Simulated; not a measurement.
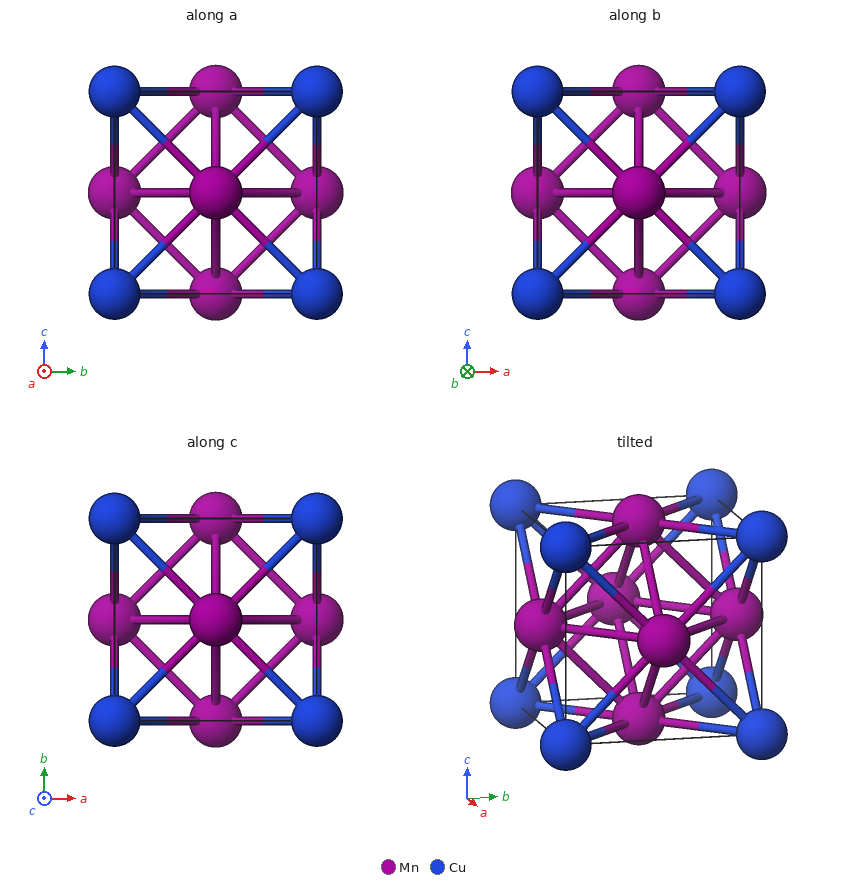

Ball-and-stick representation of a periodic structure, projected along the a axis, along the b axis, along the c axis and slightly off an axis. The lines enclose the conventional unit cell; boundary atoms appear with their images.

Lattice parameters: a = 3.735 Å, b = 3.735 Å, c = 3.735 Å, α = 90.00°, β = 90.00°, γ = 90.00°. Put a along x and b in the xy plane.

### Write down what is shown as a POSCAR file.

```
Mn Cu
1.0
     3.735    0.000    0.000
     0.000    3.735    0.000
     0.000    0.000    3.735
Mn Cu
3 1
Direct
  0.0000 0.5000 0.5000
  0.5000 0.0000 0.5000
  0.5000 0.5000 0.0000
  0.0000 0.0000 0.0000
```

Provenance: a structure type filled with these elements by a generator (whether the compound takes this form wasn't checked). Earlier steps of the study, as a rule a relaxation of our own, may have changed the cell and positions, so they can lie some per cent off the listed ones. It went into a calculation with the program.

At this level of theory the run's own cell isn't at rest (stretched, at -9 GPa), so its distances can differ from those at equilibrium, the more so the softer the solid.

A run of the PBE single point behind this (4 atoms in its input) took 3.2 min of wall time on one thread of Arm Neoverse N1, with a peak memory of 0.81 GiB. Launch command: `dft run input.yaml --threads 1 --pin off --max-ram 2560MiB --backend cpu --events-out ev --progress --plain --runs-dir out`. The host was shared with other jobs. The program was a development build.
